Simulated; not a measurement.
# SmO3: what a guessed cell relaxes into, part 3 of 3

Where does this trial cell of SmO3 go when cell and atoms are let free?

DFT PBE, scalar-relativistic, plane waves, PAW; 4f electrons in the core of a trivalent norm-conserving potential.

### Step 4. Coarse relaxation, continued

The end of the coarse run is made exact in the group found at a tolerance of 0.06 Å and reduced to its primitive cell.

Input file input.yaml:

```yaml
crystal:
  lattice:
    - [4.1269362784, 0.0, 0.0]
    - [-2.0634681392, 3.5740316569, 0.0]
    - [0.0, 0.0, 3.1563760985]
  atoms:
    - { symbol: Sm, position: [0.0, 0.0, 0.0] }
    - { symbol: O, position: [0.5, 0.0, 0.5] }
    - { symbol: O, position: [0.0, 0.5, 0.5] }
    - { symbol: O, position: [0.5, 0.5, 0.5] }
basis:
  ecutwfc: 690
kpoints:
  mp_grid: { grid: [6, 6, 6] }
hamiltonian:
  xc: pbe
  pseudopotentials:
    kind: paw
    paw: { Sm: "pseudopotentials/pbe/nc/lanthanide_3plus/Sm.nc.paw" }
scf:
  occupations: { method: gaussian, width: 0.1 }
  lower_state_search: "off"
output:
  forces: true
  stress: true
  eigenvalues: true
relax:
  adjacent_minimum: "off"
  f_tol: 0.04
  max_steps: 70
  cell: { stress_tol: 0.4 }
```

Run with:

```bash
dft run input.yaml --threads 1 --pin off --max-ram 2560MiB --backend cpu --events-out ev --progress --plain --runs-dir out
```

Log, shortened:

```text
Warning: RAYON_NUM_THREADS=1 ignored (pool sized by the plan → 1); use --threads N
Sm: read from a norm-conserving record beside PAW files; such a site has no one-centre terms, and under a hybrid no exact exchange with its core (scaled_semilocal), whatever hamiltonian.pseudopotentials.frozen_core_exchange says
[...]
Pseudopotentials: kind: paw
Pseudopotential: Sm, nc, valence charge 11, recommended cutoff 680.284656 eV (normal), <dir>
[...]
--- Relaxed structure (1 steps of the walk, 1 accepted, 1 SCFs on fresh bases) ---
  F+E_penalty+E_count = -2790.09427806 eV   max|allowed force component| = 5.391e-30 eV/Å   (the final SCF, on the basis selected at the relaxed cell)
  cell:  # Å, volume = 46.5559 Å³
    - [4.126936278403459, 0.0, 0.0]
    - [-2.0634681392017296, 3.574031656897004, 0.0]
    - [0.0, 0.0, 3.1563760985]
  atoms:
    - { symbol: Sm, position: [0.0, 0.0, 0.0] }
    - { symbol: O, position: [0.5, 0.0, 0.5] }
    - { symbol: O, position: [0.0, 0.5, 0.5] }
    - { symbol: O, position: [0.5, 0.5, 0.5] }
```

It took 3 s on 1 thread of AMD EPYC 9R45 (Zen 5), shared host; peak memory 0.36 GiB.

The steps of the relaxation:

```csv
step,E - E(step 1) (eV/cell),largest force component (eV/Å),pressure (GPa),volume (Å³)
1,0.0000,0.0000,0.05,46.56
2,0.0000,0.0000,0.05,46.56
```

Step 1 is the start. Step 2 repeats the geometry before it on a plane-wave basis chosen anew for that cell, so its energy need not be comparable with the rows above.

|  | before | after | change |
| --- | --- | --- | --- |
| a (Å) | 4.127 | 4.127 | 0.0 % |
| b (Å) | 4.127 | 4.127 | 0.0 % |
| c (Å) | 3.156 | 3.156 | 0.0 % |
| volume (Å³/atom) | 11.64 | 11.64 | 0.0 % |
| shortest distance (Å) | 2.063 | 2.063 | 0.0 % |
| space group (0.01 Å) | P6/mmm | P6/mmm | same |

Forces and stress were held to the start's 24 operations: a distortion of lower symmetry was not tested.

### Step 5. Relaxation on the finer mesh

The end of the coarse run is made exact in the group found at a tolerance of 0.06 Å and reduced to its primitive cell.

Edit input.yaml of step 4 so:

```diff
@@ -13,3 +13,3 @@
 kpoints:
-  mp_grid: { grid: [6, 6, 6] }
+  mp_grid: { grid: [12, 12, 14] }
 hamiltonian:
@@ -21,3 +21,2 @@
   occupations: { method: gaussian, width: 0.1 }
-  lower_state_search: "off"
 output:
@@ -26,6 +25,10 @@
   eigenvalues: true
+  write_density: true
+  write_potential: true
+  elf: true
+  volumetric_format: npy
 relax:
   adjacent_minimum: "off"
-  f_tol: 0.04
-  max_steps: 70
-  cell: { stress_tol: 0.4 }
+  f_tol: 0.01
+  max_steps: 80
+  cell: { stress_tol: 0.05 }
```

Run with:

```bash
dft run input.yaml --threads 1 --pin off --max-ram 2560MiB --backend cpu --events-out ev --progress --plain --runs-dir out
```

Log:

```text
Warning: RAYON_NUM_THREADS=1 ignored (pool sized by the plan → 1); use --threads N
Sm: read from a norm-conserving record beside PAW files; such a site has no one-centre terms, and under a hybrid no exact exchange with its core (scaled_semilocal), whatever hamiltonian.pseudopotentials.frozen_core_exchange says
[... 9 set-up lines as earlier in the session ...]
Crystal: 4 atoms, lattice volume = 46.556 Å³
Basis set: ecut = 690 eV, 1903 PW (Γ), exchange–correlation on 72×72×60 points (8 copies of the dense FFT grid, shifted against one another)
Bands: 19, of which v1, the nominal top of the filled ones, is band 15 counted from 1 (14 counted from 0)
[... 1 set-up line as earlier in the session ...]
Space group: P6/mmm (ITA 191), of the structure as read, at distance tolerance 3.6e-5 Å
k-points: 152 of 2016
[... 4 set-up lines as earlier in the session ...]
Initial density: superposition of atomic densities (chi_scale 0.1, normalization cell, long waves kept (reshape's long-wave potential 0.00 eV rms))
[... 2 set-up lines as earlier in the session ...]
SCF iter   1: F=—  HF=-2791.497001 eV  |F-HF|=—  |Δ(HF+E_count)|=         —  Δρ=1.16e-1  dr2=6.03e0  ethr=3.10e-3  ⟨swp⟩=6.7  Hψ=14634  notcnv=0
preconditioner: auto → none  [metal: Δε(μ)=0.012 eV  Ē_g=13.536 eV  σ=0.100 eV  W_gap=0.07  n_scr=8 (ndim 8)  ℏωp=28.3 eV  f_vac=0.000  D(μ)=1.24/eV (n_scr^D=8)  sad-step TF]
SCF iter   2: F=—  HF=-2790.437164 eV  |F-HF|=—  |Δ(HF+E_count)|=    1.06e0  Δρ=5.41e-2  dr2=1.41e0  ethr=3.10e-3  ⟨swp⟩=2.3  Hψ=6337  notcnv=0  defer=51
SCF iter   3: F=—  HF=-2790.073218 eV  |F-HF|=—  |Δ(HF+E_count)|=   3.64e-1  Δρ=6.47e-3  dr2=1.67e-2  ethr=3.10e-3  ⟨swp⟩=2.8  Hψ=5714  notcnv=0  defer=51
SCF iter   4: F=—  HF=-2790.071611 eV  |F-HF|=—  |Δ(HF+E_count)|=   1.61e-3  Δρ=1.45e-3  dr2=6.99e-4  ethr=5.74e-5  ⟨swp⟩=3.4  Hψ=6941  notcnv=0  defer=35
SCF iter   5: F=—  HF=-2790.071929 eV  |F-HF|=—  |Δ(HF+E_count)|=   3.19e-4  Δρ=4.24e-4  dr2=1.24e-4  ethr=2.41e-6  ⟨swp⟩=2.5  Hψ=4711  notcnv=0  defer=35
SCF iter   6: F=—  HF=-2790.071911 eV  |F-HF|=—  |Δ(HF+E_count)|=   1.88e-5  Δρ=6.44e-5  dr2=1.42e-6  ethr=4.27e-7  ⟨swp⟩=2.3  Hψ=4654  notcnv=0  defer=35
SCF iter   7: F=—  HF=-2790.071898 eV  |F-HF|=—  |Δ(HF+E_count)|=   1.30e-5  Δρ=5.89e-6  dr2=1.56e-8  ethr=3.45e-10  ⟨swp⟩=13.9  Hψ=26588  notcnv=0
SCF iter   8: F=-2790.071898 eV  HF=-2790.071898 eV  |F-HF|=2.96e-9  |Δ(HF+E_count)|=   5.59e-9  Δρ=2.24e-6  dr2=3.59e-9  ethr=5.37e-11  ⟨swp⟩=6.7  Hψ=19283  notcnv=0
SCF 1 converged in 8 iterations: F = -2790.071898 eV  dr2 = 3.59e-9
relax step   1: F+E_penalty+E_count = -2790.07189766 eV  Δ(F+E_penalty+E_count) = +0.000e0 eV  max|allowed force component| = 2.169e-30 eV/Å  Δτ_max = 0.0000 Å  P = +0.055 GPa  Ω = 46.556 Å³  (8 SCF iters, dr2 threshold 1.00e-7 eV, accepted)
Crystal: 4 atoms, lattice volume = 46.427 Å³
Basis set: ecut = 690 eV, 1891 PW (Γ), exchange–correlation on 72×72×60 points (8 copies of the dense FFT grid, shifted against one another)
[... 2 set-up lines as earlier in the session ...]
iter 1 solved again at ethr=1.55e-6 eV; its pass at ethr=3.10e-3 eV (dr2=4.48e-4 eV) is discarded
SCF iter   1: F=—  HF=-2790.071428 eV  |F-HF|=—  |Δ(HF+E_count)|=         —  Δρ=1.14e-3  dr2=5.13e-4  ethr=1.55e-6  ⟨swp⟩=3.3  Hψ=19755  notcnv=0
preconditioner: auto → none  [metal: Δε(μ)=0.028 eV  Ē_g=13.808 eV  σ=0.100 eV  W_gap=0.16  n_scr=8 (ndim 8)  ℏωp=28.3 eV  f_vac=0.002  D(μ)=1.30/eV (n_scr^D=8)]
SCF iter   2: F=—  HF=-2790.071312 eV  |F-HF|=—  |Δ(HF+E_count)|=   1.15e-4  Δρ=3.54e-4  dr2=2.39e-5  ethr=1.55e-6  ⟨swp⟩=2.1  Hψ=4114  notcnv=0
SCF iter   3: F=—  HF=-2790.071301 eV  |F-HF|=—  |Δ(HF+E_count)|=   1.12e-5  Δρ=1.61e-4  dr2=3.07e-6  ethr=8.25e-8  ⟨swp⟩=2.4  Hψ=4952  notcnv=0
iter 4 did not close the SCF: its close was put off for the readings that it lacked (scf_convergence_deferred on its scf_iter line)
SCF iter   4: F=-2790.071302 eV  HF=-2790.071302 eV  |F-HF|=1.02e-7  |Δ(HF+E_count)|=   1.08e-6  Δρ=3.68e-5  dr2=1.49e-7  ethr=1.06e-8  ⟨swp⟩=2.7  Hψ=5214  notcnv=0
iter 5 did not close the SCF: its close was put off for the readings that it lacked (scf_convergence_deferred on its scf_iter line)
SCF iter   5: F=-2790.071302 eV  HF=-2790.071302 eV  |F-HF|=2.42e-9  |Δ(HF+E_count)|=   1.14e-7  Δρ=3.95e-6  dr2=2.59e-9  ethr=5.15e-10  ⟨swp⟩=2.4  Hψ=5205  notcnv=0
SCF iter   6: F=-2790.071302 eV  HF=-2790.071302 eV  |F-HF|=2.77e-11  |Δ(HF+E_count)|=   2.62e-9  Δρ=3.06e-7  dr2=2.53e-11  ethr=8.93e-12  ⟨swp⟩=6.9  Hψ=20937  notcnv=0
SCF 2 converged in 6 iterations: F = -2790.071302 eV  dr2 = 2.53e-11
relax step   2: F+E_penalty+E_count = -2790.07130235 eV  Δ(F+E_penalty+E_count) = +5.953e-4 eV  max|allowed force component| = 6.048e-30 eV/Å  Δτ_max = 0.0000 Å  P = +0.214 GPa  Ω = 46.427 Å³  energy of the carried Pulay correction = +3.870e-6 eV  (6 SCF iters, dr2 threshold 4.00e-7 eV, rejected (line search))
Crystal: 4 atoms, lattice volume = 46.524 Å³
iter 1 solved again at ethr=7.03e-7 eV; its pass at ethr=3.10e-3 eV (dr2=2.04e-4 eV) is discarded
SCF iter   1: F=—  HF=-2790.072137 eV  |F-HF|=—  |Δ(HF+E_count)|=         —  Δρ=7.84e-4  dr2=2.45e-4  ethr=7.03e-7  ⟨swp⟩=3.3  Hψ=19579  notcnv=0
preconditioner: auto → none  [metal: Δε(μ)=0.006 eV  Ē_g=13.807 eV  σ=0.100 eV  W_gap=0.03  n_scr=8 (ndim 8)  ℏωp=28.3 eV  f_vac=0.002  D(μ)=1.28/eV (n_scr^D=8)]
SCF iter   2: F=—  HF=-2790.072081 eV  |F-HF|=—  |Δ(HF+E_count)|=   5.62e-5  Δρ=2.52e-4  dr2=1.26e-5  ethr=7.03e-7  ⟨swp⟩=2.1  Hψ=4170  notcnv=0
SCF iter   3: F=—  HF=-2790.072069 eV  |F-HF|=—  |Δ(HF+E_count)|=   1.24e-5  Δρ=1.13e-4  dr2=1.54e-6  ethr=4.33e-8  ⟨swp⟩=2.5  Hψ=4780  notcnv=0
SCF iter   4: F=—  HF=-2790.072068 eV  |F-HF|=—  |Δ(HF+E_count)|=   5.13e-7  Δρ=2.56e-5  dr2=7.23e-8  ethr=5.31e-9  ⟨swp⟩=2.8  Hψ=5245  notcnv=0
SCF iter   5: F=—  HF=-2790.072068 eV  |F-HF|=—  |Δ(HF+E_count)|=   5.62e-8  Δρ=2.89e-6  dr2=1.49e-9  ethr=2.49e-10  ⟨swp⟩=2.4  Hψ=5208  notcnv=0
SCF iter   6: F=-2790.072068 eV  HF=-2790.072068 eV  |F-HF|=1.68e-11  |Δ(HF+E_count)|=   1.36e-9  Δρ=2.57e-7  dr2=1.73e-11  ethr=1.00e-12  ⟨swp⟩=6.8  Hψ=20684  notcnv=0
SCF 3 converged in 6 iterations: F = -2790.072068 eV  dr2 = 1.73e-11
relax step   3: F+E_penalty+E_count = -2790.07206844 eV  Δ(F+E_penalty+E_count) = -1.708e-4 eV  max|allowed force component| = 8.928e-30 eV/Å  Δτ_max = 0.0000 Å  P = +0.076 GPa  Ω = 46.524 Å³  energy of the carried Pulay correction = +8.664e-7 eV  (6 SCF iters, accepted)
Crystal: 4 atoms, lattice volume = 46.549 Å³
iter 1 solved again at ethr=6.91e-9 eV; its pass at ethr=3.10e-3 eV (dr2=2.00e-6 eV) is discarded
SCF iter   1: F=—  HF=-2790.072084 eV  |F-HF|=—  |Δ(HF+E_count)|=         —  Δρ=5.25e-5  dr2=1.81e-6  ethr=6.91e-9  ⟨swp⟩=2.9  Hψ=18109  notcnv=0
preconditioner: auto → none  [metal: Δε(μ)=0.005 eV  Ē_g=13.802 eV  σ=0.100 eV  W_gap=0.03  n_scr=8 (ndim 8)  ℏωp=28.3 eV  f_vac=0.002  D(μ)=1.29/eV (n_scr^D=8)]
SCF iter   2: F=—  HF=-2790.072073 eV  |F-HF|=—  |Δ(HF+E_count)|=   1.07e-5  Δρ=2.59e-5  dr2=1.91e-7  ethr=6.26e-9  ⟨swp⟩=2.8  Hψ=5250  notcnv=0
iter 3 did not close the SCF: its close was put off for the readings that it lacked (scf_convergence_deferred on its scf_iter line)
SCF iter   3: F=-2790.072073 eV  HF=-2790.072073 eV  |F-HF|=2.29e-9  |Δ(HF+E_count)|=   3.72e-8  Δρ=7.01e-6  dr2=1.50e-8  ethr=6.60e-10  ⟨swp⟩=2.3  Hψ=4670  notcnv=0
iter 4 did not close the SCF: its close was put off for the readings that it lacked (scf_convergence_deferred on its scf_iter line)
SCF iter   4: F=-2790.072073 eV  HF=-2790.072073 eV  |F-HF|=6.13e-10  |Δ(HF+E_count)|=   3.44e-9  Δρ=2.06e-6  dr2=9.41e-10  ethr=5.18e-11  ⟨swp⟩=2.4  Hψ=4789  notcnv=0
iter 5 did not close the SCF: its close was put off for the readings that it lacked (scf_convergence_deferred on its scf_iter line)
SCF iter   5: F=-2790.072073 eV  HF=-2790.072073 eV  |F-HF|=3.64e-12  |Δ(HF+E_count)|=  8.04e-10  Δρ=1.67e-7  dr2=1.78e-11  ethr=3.25e-12  ⟨swp⟩=2.2  Hψ=4836  notcnv=0
SCF iter   6: F=-2790.072073 eV  HF=-2790.072073 eV  |F-HF|=4.55e-13  |Δ(HF+E_count)|=  4.55e-12  Δρ=2.01e-8  dr2=1.27e-13  ethr=1.00e-12  ⟨swp⟩=5.1  Hψ=14956  notcnv=0
SCF 4 converged in 6 iterations: F = -2790.072073 eV  dr2 = 1.27e-13
relax step   4: F+E_penalty+E_count = -2790.07207323 eV  Δ(F+E_penalty+E_count) = -4.783e-6 eV  max|allowed force component| = 1.471e-29 eV/Å  Δτ_max = 0.0000 Å  P = -0.006 GPa  Ω = 46.549 Å³  energy of the carried Pulay correction = -1.288e-7 eV  (6 SCF iters, accepted)
Basis set: ecut = 690 eV, 1903 PW (Γ), exchange–correlation on 72×72×54 points (8 copies of the dense FFT grid, shifted against one another)
Initial wavefunctions: pseudopotential atomic-orbital guess (no wavefunctions were taken with the density)
iter 1 solved again at ethr=4.96e-8 eV; its pass at ethr=3.10e-3 eV (dr2=1.44e-5 eV) is discarded
SCF iter   1: F=—  HF=-2790.072178 eV  |F-HF|=—  |Δ(HF+E_count)|=         —  Δρ=1.51e-5  dr2=1.62e-9  ethr=4.96e-8  ⟨swp⟩=5.8  Hψ=25669  notcnv=0
eigensolver tolerance schedule: the retry pair's looser diagonalisation over-reported the residual by 8883.10 of it (diagonalisation noise at 0.17 of the residual, at the tolerance the schedule requests for it); recorded, not acted on — ethr = c·dr2/N_el stays at c = 1.0e-1
SCF iter   2: F=—  HF=-2790.072073 eV  |F-HF|=—  |Δ(HF+E_count)|=   1.05e-4  Δρ=7.59e-6  dr2=5.40e-10  ethr=5.59e-12  ⟨swp⟩=4.0  Hψ=8124  notcnv=0
SCF iter   3: F=—  HF=-2790.072073 eV  |F-HF|=—  |Δ(HF+E_count)|=   3.21e-7  Δρ=3.00e-6  dr2=7.57e-11  ethr=1.86e-12  ⟨swp⟩=2.2  Hψ=4189  notcnv=0
iter 4 did not close the SCF: its close was put off for the readings that it lacked (scf_convergence_deferred on its scf_iter line)
SCF iter   4: F=-2790.072073 eV  HF=-2790.072073 eV  |F-HF|=9.32e-11  |Δ(HF+E_count)|=   5.98e-8  Δρ=1.65e-7  dr2=3.31e-12  ethr=1.00e-12  ⟨swp⟩=1.5  Hψ=3003  notcnv=0
iter 5 did not close the SCF: its close was put off for the readings that it lacked (scf_convergence_deferred on its scf_iter line)
SCF iter   5: F=-2790.072073 eV  HF=-2790.072073 eV  |F-HF|=4.55e-13  |Δ(HF+E_count)|=  9.32e-11  Δρ=6.65e-8  dr2=9.87e-13  ethr=1.00e-12  ⟨swp⟩=1.6  Hψ=3042  notcnv=0
iter 6 did not close the SCF: its close was put off for the readings that it lacked (scf_convergence_deferred on its scf_iter line)
SCF iter   6: F=-2790.072073 eV  HF=-2790.072073 eV  |F-HF|=9.09e-13  |Δ(HF+E_count)|=  4.55e-13  Δρ=2.50e-8  dr2=1.06e-13  ethr=1.00e-12  ⟨swp⟩=1.5  Hψ=3007  notcnv=0
iter 7 did not close the SCF: its close was put off for the readings that it lacked (scf_convergence_deferred on its scf_iter line)
SCF iter   7: F=-2790.072073 eV  HF=-2790.072073 eV  |F-HF|=0.00e0  |Δ(HF+E_count)|=  4.55e-13  Δρ=6.44e-9  dr2=1.03e-14  ethr=1.00e-12  ⟨swp⟩=1.4  Hψ=2982  notcnv=0
SCF iter   8: F=-2790.072073 eV  HF=-2790.072073 eV  |F-HF|=0.00e0  |Δ(HF+E_count)|=  4.55e-13  Δρ=3.13e-9  dr2=1.28e-15  ethr=1.00e-12  ⟨swp⟩=3.9  Hψ=12181  notcnv=0
SCF 5 converged in 8 iterations: F = -2790.072073 eV  dr2 = 1.28e-15
relax step   5: F+E_penalty+E_count = -2790.07207337 eV  Δ(F+E_penalty+E_count) = -1.411e-7 eV  max|allowed force component| = 1.971e-29 eV/Å  Δτ_max = 0.0000 Å  P = -0.006 GPa  Ω = 46.549 Å³  stress off target by 6.56e-3 GPa  SCF on the basis re-selected at this cell (its energy is not comparable with the rows above)  (8 SCF iters)
basis re-selected at this cell: Δ(F+E_penalty+E_count) = -1.411e-7 eV, ΔP = +0.000 GPa vs the last step (what re-selecting the basis moved, of the pressure what is left beyond the Pulay correction that the steps carried, after the strain that the cell walked since its last selection, with what the two solves' SCF thresholds leave and, on support functions, any second-order correction that the steps lacked; it is no measure of the basis error at this ecutwfc). The dense FFT grid was sized anew with the basis: this SCF ran on 36×36×27 points, the steps before it on 36×36×30, so part of this shift can come from that change (see relax.cell in the input reference). This SCF's stress stands 6.56e-3 GPa from its target on what of the cell is left free (relax.cell.stress_tol is 5.00e-2 GPa) and its largest allowed force component is 1.97e-29 eV/Å (relax.f_tol is 1.00e-2 eV/Å): within both
SCF converged after 8 iterations
Free energy (F): -2790.072073 eV
Harris-Foulkes:  -2790.072073 eV  (|F-HF|=0.00e0)
Internal energy: -2790.065632 eV  (E = F + TS)
E sigma→0 (E₀):  -2790.068853 eV
Entropy (-TS):   -0.006441 eV (-1.610 meV/atom)
Fermi energy:    11.050567 eV
--- Per-component energies (eV) ---
  E_band       = -41.896897
  E_kinetic    = 773.582979
  E_local      = -1190.117924  (includes V_loc(G=0)·N_el)
  E_nonlocal   = 178.455894
  E_hartree    = 383.479213
  E_xc         = -491.998279
  E_vxc        = -467.921152  (∫ρ·V_xc dr)
  E_paw        = -470.607915  (= ΣΔE_a)
  E_vpaw       = -102.855875  (= ΣTr[D̂ρ^β])
  E_aug_tail   = 0.000756  (compensation charges beyond the density's cutoff)
  E_ewald      = -1972.860356
  E_smearing   = -0.006441  (= −TS)
  E_closure    = -0.000000  (closes the sum)
  Σ components = -2790.072073   (vs F -2790.072073, Δ=0.00e0)
--- Forces (eV/Å), atoms counted from 1 ---
  atom   1  Sm     0.00000000    -0.00000000     0.00000000
  atom   2  O     -0.00000000     0.00000000     0.00000000
  atom   3  O      0.00000000     0.00000000     0.00000000
  atom   4  O      0.00000000     0.00000000     0.00000000
  max |Σ_I F_I| component: 2.22e-29 eV/Å
--- Stress (GPa, compression-positive) ---
       -0.006559       0.000000       0.000000
       -0.000000      -0.006559       0.000000
        0.000000       0.000000      -0.003462
  P = ⅓ Tr σ = -0.0055 GPa (-0.055 kbar)
--- Band table (eV; the first three rows and the last of 152) ---
  k-point 0: bands = ["-29.9526", "-9.2652", "-9.1975", "-9.1975", "-8.7720", "-5.3416", "-5.3416", "3.7295", "6.1631", "6.1631", "7.4147", "9.7089", "9.7089", "10.7738", "11.5337", "12.8930", "12.8930", "15.4243", "15.4243"]
  k-point 1: bands = ["-29.9445", "-9.5134", "-9.1841", "-9.1841", "-8.5723", "-5.3305", "-5.3305", "3.7423", "6.0763", "6.0763", "7.2340", "9.5906", "9.5906", "11.0330", "11.5367", "12.8808", "12.8808", "15.5605", "15.5605"]
  k-point 2: bands = ["-29.9216", "-9.9355", "-9.1463", "-9.1463", "-8.2821", "-5.2992", "-5.2992", "3.7785", "5.8393", "5.8393", "6.7773", "9.2829", "9.2829", "11.5450", "11.7686", "12.8523", "12.8523", "15.9198", "15.9198"]
  k-point 151: bands = ["-29.7717", "-10.4788", "-9.0885", "-9.0885", "-7.6007", "-7.6007", "-4.9331", "6.7908", "6.7908", "7.0246", "7.0246", "7.3506", "8.4357", "9.5565", "9.5565", "11.6411", "16.0877", "16.0877", "16.1955"]
--- Relaxed structure (4 steps of the walk, 3 accepted, 1 SCFs on fresh bases) ---
  F+E_penalty+E_count = -2790.07207337 eV   max|allowed force component| = 1.971e-29 eV/Å   (the final SCF, on the basis selected at the relaxed cell)
  cell:  # Å, volume = 46.5491 Å³
    - [4.129824712374789, 0.0, 0.0]
    - [-2.0649123561873943, 3.5765331140933294, 0.0]
    - [0.0, 0.0, 3.1515004301463665]
  atoms:
    - { symbol: Sm, position: [6.151738673773458e-39, -3.837151451394815e-39, 0.0] }
    - { symbol: O, position: [0.5, -6.029809423620425e-39, 0.5] }
    - { symbol: O, position: [-2.7755575615628914e-17, 0.49999999999999994, 0.5] }
    - { symbol: O, position: [0.5, 0.49999999999999994, 0.5] }
```

Run time: 35 s. Hardware: 1 thread of AMD EPYC 9R45 (Zen 5), shared host; peak memory 0.52 GiB.

Step by step:

| step | E - E(step 1) (eV/cell) | largest force component (eV/Å) | pressure (GPa) | volume (Å³) |
| --- | --- | --- | --- | --- |
| 1 | 0.0000 | 0.0000 | 0.06 | 46.56 |
| 2 | 0.0006 | 0.0000 | 0.21 | 46.43 |
| 3 | -0.0002 | 0.0000 | 0.08 | 46.52 |
| 4 | -0.0002 | 0.0000 | -0.01 | 46.55 |
| 5 | -0.0002 | 0.0000 | -0.01 | 46.55 |

Step 1 is the start. Step 5 repeats the geometry before it on a plane-wave basis chosen anew for that cell, so its energy need not be comparable with the rows above. Step 2 was tried and not accepted.

|  | before | after | change |
| --- | --- | --- | --- |
| a (Å) | 4.127 | 4.130 | +0.1 % |
| b (Å) | 4.127 | 4.130 | +0.1 % |
| c (Å) | 3.156 | 3.152 | -0.2 % |
| volume (Å³/atom) | 11.64 | 11.64 | 0.0 % |
| shortest distance (Å) | 2.063 | 2.065 | +0.1 % |
| space group (0.01 Å) | P6/mmm | P6/mmm | same |

Forces and stress were held to the start's 24 operations: a distortion of lower symmetry was not tested.

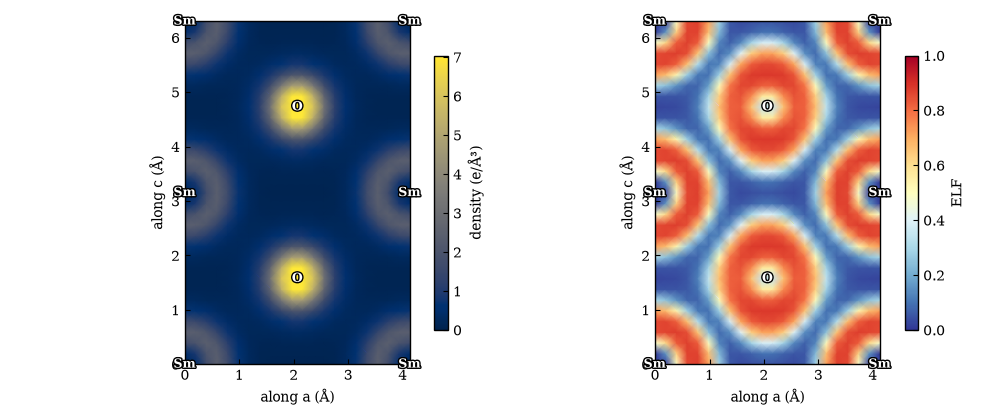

Density (left) and ELF (right) in a lattice plane of the grid's cell (edges 4.13 and 3.15 Å, at 1.000 of the third edge), which holds Sm and O. Only atoms in the plane are labelled. Both are smooth fields of the valence electrons: close to the nuclei they are not physical.

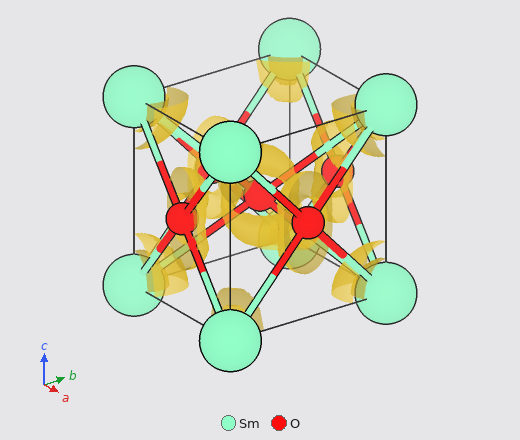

Surface of ELF = 0.83, drawn in one cell.

The highest ELF values outside the cores: 0.89 beside O, off the lines to its neighbours, 0.6 Å from O.

### Step 6. Outcome

This closing draws on all 3 parts. Changes of volume or cell count from the first structure of part 1.

```
                                                              quantity                                                                       value
                                symmetry at the end (tolerance 0.05 Å)                                                space group P6/mmm (No. 191)
                                                     conventional cell  a = 4.130 Å, b = 4.130 Å, c = 3.152 Å, α = 90.00°, β = 90.00°, γ = 120.00°
                                                                volume                                                               11.64 Å³/atom
energy over the elements (uncorrected; H, N, O, F and Cl as molecules)                                                               -1.23 eV/atom
                                                       gap on the mesh                                                                none (metal)
```

In words: The space group P6/mmm (No. 191) is kept, and the volume per atom shrinks by 21.0 % from the first guess. A negative formation energy is needed for stability but isn't enough; other structures and compounds were not set against it here. No finished test with a distortion of lower symmetry is shown, so the end may be a saddle point. The runs treat Sm without spin-orbit coupling. Spin polarisation is off in the runs that give these values; a magnetic solution could lie lower. The lanthanide's 4f electrons sit in the core of its potential, so it is trivalent by construction and shows no f bands or moments.
